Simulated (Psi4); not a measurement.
# B2H5F (charge +1): single-point calculation

System: B2H5F (diborane mono F), charge +1, multiplicity 2.
Method: PBE/def2-SVP, UKS (Psi4 1.11).

The geometry is that of the parent species in another charge or spin state. The geometry comes from this level: GFN2-xTB.

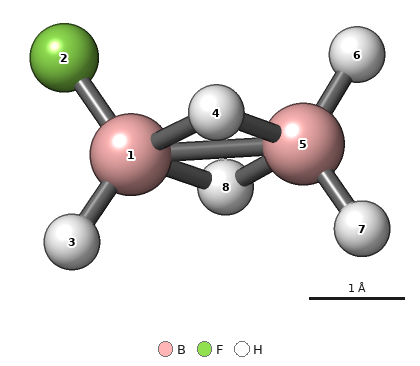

Figure 1. The structure (ball-and-stick view, seen at a tilt; atoms are numbered from 1 in the order of the input). Bond lengths as drawn: B–B 1.83 Å, B–F 1.34 Å and B–H 1.17 to 1.36 Å.

**Input (b2fh5.py)**
```python
import psi4

psi4.set_memory(1600000000)
psi4.set_num_threads(1)
psi4.core.set_output_file('psi4.out', False)

molecule = psi4.geometry("""
1 2
B     -0.132740     0.873720    -0.200550
F     -0.261260     1.211590    -1.488750
H     -0.202250     1.754750     0.574700
H      0.963800     0.091750    -0.022450
B      0.136330    -0.877150     0.242810
H      0.194480    -1.712330    -0.575730
H      0.248600    -1.176790     1.369710
H     -0.946950    -0.165540     0.100260
symmetry c1
""")

psi4.set_options({
    'reference': 'uks',
    'puream': True,
    'scf_type': 'cd',
    'dft_radial_points': 99,
    'dft_spherical_points': 590,
    'cholesky_tolerance': 0.001,
    'maxiter': 150,
})

energy_value, wavefunction = psi4.energy('pbe/def2-SVP', return_wfn=True)
print('E =', round(energy_value, 9))
for k, v in sorted(psi4.core.scalar_variables().items()):
    print(f'{k:45s} {v:18.10f}')
```

Run as:
```bash
python b2fh5.py
```

**Log**
```
=> Loading Basis Set <=

    Name: DEF2-SVP
    Role: ORBITAL
    Keyword: BASIS

         ---------------------------------------------------------
                                   SCF
                              UKS Reference
                        1 Threads,   1525 MiB Core
         ---------------------------------------------------------

  ==> Geometry <==

    Molecular point group: c1
    Full point group: C1

    Geometry (in Angstrom), charge = 1, multiplicity = 2:

       Center              X                  Y                   Z               Mass
    ------------   -----------------  -----------------  -----------------  -----------------
         B           -0.031465704182     0.401190171591     0.371812581414    11.009305360000
         F           -0.159985704182     0.739060171591    -0.916387418586    18.998403162730
         H           -0.100975704182     1.282220171591     1.147062581414     1.007825032230
         H            1.065074295818    -0.380779828409     0.549912581414     1.007825032230
         B            0.237604295818    -1.349679828409     0.815172581414    11.009305360000
         H            0.295754295818    -2.184859828409    -0.003367418586     1.007825032230
         H            0.349874295818    -1.649319828409     1.942072581414     1.007825032230
         H           -0.845675704182    -0.638069828409     0.672622581414     1.007825032230

  Running in c1 symmetry.

  Rotational constants: A =      1.41850  B =      0.25600  C =      0.22789 [cm^-1]
  Rotational constants: A =  42525.42188  B =   7674.59062  C =   6831.87759 [MHz]
  Nuclear repulsion =   63.204315823451680

  Charge       = 1
  Multiplicity = 2
  Electrons    = 23
  Nalpha       = 12
  Nbeta        = 11

  ==> Algorithm <==

  SCF Algorithm Type is CD.
  DIIS enabled.
  MOM disabled.
  Fractional occupation disabled.
  Guess Type is SAD.
  Energy threshold   = 1.00e-06
  Density threshold  = 1.00e-06
  Integral threshold = 1.00e-12

  ==> Primary Basis <==

  Basis Set: DEF2-SVP
    Blend: DEF2-SVP
    Number of shells: 33
    Number of basis functions: 67
    Number of Cartesian functions: 70
    Spherical Harmonics?: true
    Max angular momentum: 2

  ==> DFT Potential <==

   => LibXC <=

    Version 7.1.2

   => Composite Functional: PBE <=

    PBE GGA Exchange-Correlation Functional

    Deriv               =              1
    GGA                 =           TRUE
    Meta                =          FALSE

    Exchange Hybrid     =          FALSE
    MP2 Hybrid          =          FALSE

   => Exchange Functionals <=

    1.0000     XC_GGA_X_PBE

   => Correlation Functionals <=

    1.0000     XC_GGA_C_PBE

   => LibXC Density Thresholds  <==

    XC_GGA_C_PBE:  1.00E-12
    XC_GGA_X_PBE:  1.00E-15

   => Molecular Quadrature <=

    Radial Scheme          =       TREUTLER
    Pruning Scheme         =           NONE
    Nuclear Scheme         =       TREUTLER

    Blocking Scheme        =         OCTREE
    BS radius alpha        =              1
    Pruning alpha          =              1
    Radial Points          =             99
    Spherical Points       =            590
    Total Points           =         442761
    Total Blocks           =           3171
    Max Points             =            256
    Max Functions          =             67
    Weights Tolerance      =       1.00E-15

  ==> Integral Setup <==

  ==> CDJK: Cholesky-decomposed J/K Matrices <==

    J tasked:                     Yes
    K tasked:                      No
    wK tasked:                     No
    Integrals threads:              1
    Memory [MiB]:                 367
    Algorithm:                   Core
    Integral Cache:              NONE
    Schwarz Cutoff:             1E-12
    Cholesky tolerance:      1.00E-03
    No. Cholesky vectors:         215

  Cached 100.0% of DFT collocation blocks in 0.758 [GiB].

  Minimum eigenvalue in the overlap matrix is 3.9236059341E-03.
  Reciprocal condition number of the overlap matrix is 6.3092455376E-04.
    Using symmetric orthogonalization.

  ==> Pre-Iterations <==

  SCF Guess: Superposition of Atomic Densities via on-the-fly atomic UHF (no occupation information).

   -------------------------
    Irrep   Nso     Nmo
   -------------------------
     A         67      67
   -------------------------
    Total      67      67
   -------------------------

  ==> Iterations <==

                        Total Energy        Delta E     RMS |[F,P]|

   @UKS iter SAD:  -151.78705208432345   -1.51787e+02   0.00000e+00
   @UKS iter   1:  -151.62031977373715    1.66732e-01   7.61452e-03 ADIIS/DIIS
   @UKS iter   2:  -151.10538388062241    5.14936e-01   1.64886e-02 ADIIS/DIIS
   @UKS iter   3:  -151.74063832948934   -6.35254e-01   4.86220e-03 ADIIS/DIIS
   @UKS iter   4:  -151.76765580771371   -2.70175e-02   3.63238e-03 ADIIS/DIIS
   @UKS iter   5:  -151.77044948376687   -2.79368e-03   3.32619e-03 ADIIS/DIIS
   @UKS iter   6:  -151.79887395915964   -2.84245e-02   2.49001e-03 ADIIS/DIIS
   @UKS iter   7:  -151.79272994320755    6.14402e-03   2.85700e-03 ADIIS/DIIS
   @UKS iter   8:  -151.79224232297082    4.87620e-04   2.90187e-03 ADIIS/DIIS
   @UKS iter   9:  -151.79827070140757   -6.02838e-03   2.69265e-03 ADIIS/DIIS
   @UKS iter  10:  -151.82184291924116   -2.35722e-02   9.77650e-04 ADIIS/DIIS
   @UKS iter  11:  -151.81599871446033    5.84420e-03   1.51741e-03 ADIIS/DIIS
   @UKS iter  12:  -151.81078253369279    5.21618e-03   1.91279e-03 ADIIS/DIIS
   @UKS iter  13:  -151.81849438731658   -7.71185e-03   1.30593e-03 ADIIS/DIIS
   @UKS iter  14:  -151.82324333081351   -4.74894e-03   7.50240e-04 ADIIS/DIIS
   @UKS iter  15:  -151.82368746341481   -4.44133e-04   6.69024e-04 ADIIS/DIIS
   @UKS iter  16:  -151.82534624680011   -1.65878e-03   2.18723e-04 ADIIS/DIIS
   @UKS iter  17:  -151.82552341780308   -1.77171e-04   5.25733e-05 DIIS
   @UKS iter  18:  -151.82553070269074   -7.28489e-06   3.01373e-05 DIIS
   @UKS iter  19:  -151.82553402590435   -3.32321e-06   8.46526e-06 DIIS
   @UKS iter  20:  -151.82553429115987   -2.65256e-07   2.14294e-06 DIIS
   @UKS iter  21:  -151.82553431002651   -1.88666e-08   1.16242e-07 DIIS
  Energy and wave function converged.

  ==> Post-Iterations <==

   Electrons on quadrature grid:
      Nalpha   =   12.0000003883 ; deviation = 3.883e-07
      Nbeta    =   11.0000003688 ; deviation = 3.688e-07
      Ntotal   =   23.0000007571 ; deviation = 7.571e-07

   @Spin Contamination Metric:   2.412950032E-03
   @S^2 Expected:                7.500000000E-01
   @S^2 Observed:                7.524129500E-01
   @S   Expected:                5.000000000E-01
   @S   Observed:                5.000000000E-01

    Orbital Energies [Eh]
    ---------------------

    Alpha Occupied:

       1A    -24.556582     2A     -6.883412     3A     -6.820398
       4A     -1.366107     5A     -0.878067     6A     -0.748691
       7A     -0.702910     8A     -0.689217     9A     -0.671369
      10A     -0.605573    11A     -0.605470    12A     -0.591932

    Alpha Virtual:

      13A     -0.320836    14A     -0.208747    15A     -0.178455
      16A     -0.154581    17A     -0.097937    18A     -0.081315
      19A     -0.071251    20A     -0.037630    21A     -0.014971
      22A      0.002442    23A      0.019879    24A      0.055292
      25A      0.072389    26A      0.131822    27A      0.142801
      28A      0.190897    29A      0.302719    30A      0.324841
      31A      0.349284    32A      0.408407    33A      0.464716
      34A      0.489924    35A      0.648933    36A      0.737272
      37A      0.834321    38A      0.882243    39A      0.931371
      40A      0.978647    41A      1.007149    42A      1.033784
      43A      1.052848    44A      1.110043    45A      1.141487
      46A      1.153878    47A      1.206834    48A      1.319937
      49A      1.400595    50A      1.401210    51A      1.489561
      52A      1.625294    53A      1.656376    54A      1.824869
      55A      1.851607    56A      1.904413    57A      1.944600
      58A      1.986930    59A      2.005319    60A      2.146377
      61A      2.232822    62A      2.318374    63A      2.733366
      64A      2.748114    65A      2.983710    66A      3.084681
      67A      3.381707

    Beta Occupied:

       1A    -24.551281     2A     -6.882553     3A     -6.817800
       4A     -1.355473     5A     -0.869669     6A     -0.735219
       7A     -0.685973     8A     -0.681374     9A     -0.645450
      10A     -0.601170    11A     -0.572625

    Beta Virtual:

      12A     -0.568066    13A     -0.316480    14A     -0.201442
      15A     -0.166926    16A     -0.149639    17A     -0.086892
      18A     -0.075393    19A     -0.055178    20A     -0.022320
      21A     -0.002532    22A      0.003879    23A      0.025885
      24A      0.063074    25A      0.075336    26A      0.136087
      27A      0.147269    28A      0.198846    29A      0.314977
      30A      0.327629    31A      0.373135    32A      0.428114
      33A      0.477571    34A      0.503758    35A      0.666356
      36A      0.748573    37A      0.839448    38A      0.891756
      39A      0.959637    40A      0.982845    41A      1.022016
      42A      1.039428    43A      1.077971    44A      1.127611
      45A      1.155449    46A      1.172381    47A      1.217376
      48A      1.329369    49A      1.421210    50A      1.430763
      51A      1.516875    52A      1.640985    53A      1.685413
      54A      1.848756    55A      1.869835    56A      1.907914
      57A      1.948903    58A      1.992837    59A      2.009687
      60A      2.178191    61A      2.269652    62A      2.341288
      63A      2.747375    64A      2.763652    65A      2.987102
      66A      3.099418    67A      3.388920

    Final Occupation by Irrep:
              A
    DOCC [    11 ]
    SOCC [     1 ]
    NA   [    12 ]
    NB   [    11 ]

  @UKS Final Energy:  -151.82553431002651

   => Energetics <=

    Nuclear Repulsion Energy =             63.2043158234516795
    One-Electron Energy =                -326.3403926489688160
    Two-Electron Energy =                 131.1797975766917830
    DFT Exchange-Correlation Energy =     -19.8692550612011445
    Empirical Dispersion Energy =           0.0000000000000000
    VV10 Nonlocal Energy =                  0.0000000000000000
    Total Energy =                       -151.8255343100265122

  UHF NO Occupations:
  HONO-2 :   10  A 1.9997352
  HONO-1 :   11  A 1.9992409
  HONO-0 :   12  A 1.0000000
  LUNO+0 :   13  A 0.0007591
  LUNO+1 :   14  A 0.0002648
  LUNO+2 :   15  A 0.0001228
  LUNO+3 :   16  A 0.0000208

Computation Completed

Properties will be evaluated at   0.000000,   0.000000,   0.000000 [a0]

Properties computed using the SCF density matrix

 Multipole Moments:

 ------------------------------------------------------------------------------------
     Multipole            Electronic (a.u.)      Nuclear  (a.u.)        Total (a.u.)
 ------------------------------------------------------------------------------------

 L = 1.  Multiply by 2.5417464519 to convert [e a0] to [Debye]
 Dipole X            :         -0.4833512            0.6706130            0.1872618
 Dipole Y            :          2.3393415           -3.1401879           -0.8008464
 Dipole Z            :         -2.5490943            3.7714057            1.2223115
 Magnitude           :                                                    1.4732506

 ------------------------------------------------------------------------------------

	total time  =         36 seconds =       0.60 minutes
```

**Standard output**
```
E = -151.82553431
CURRENT ENERGY                                   -151.8255343100
CURRENT REFERENCE ENERGY                         -151.8255343100
DD SOLVATION ENERGY                                 0.0000000000
DFT FUNCTIONAL TOTAL ENERGY                      -151.8255343100
DFT TOTAL ENERGY                                 -151.8255343100
DFT VV10 ENERGY                                     0.0000000000
DFT XC ENERGY                                     -19.8692550612
GRID ELECTRONS ALPHA                               12.0000003883
GRID ELECTRONS BETA                                11.0000003688
GRID ELECTRONS TOTAL                               23.0000007571
NUCLEAR REPULSION ENERGY                           63.2043158235
ONE-ELECTRON ENERGY                              -326.3403926490
PCM POLARIZATION ENERGY                             0.0000000000
PE ENERGY                                           0.0000000000
SCF ITERATION ENERGY                             -151.8255343100
SCF ITERATIONS                                     21.0000000000
SCF TOTAL ENERGY                                 -151.8255343100
TWO-ELECTRON ENERGY                               131.1797975767
XC GRID RADIAL POINTS                              99.0000000000
XC GRID SPHERICAL POINTS                          590.0000000000
XC GRID TOTAL POINTS                           442761.0000000000
```

**Key numbers**

```tsv
quantity	value
outcome	converged
total energy	−151.825534 hartree
basis functions	67
⟨S²⟩	0.752
hardware	1 thread of Intel Xeon @ 2.50GHz (Skylake/Cascade Lake), 16 GiB of memory available, shared host
wall time	38 s
peak memory	1 GiB
```
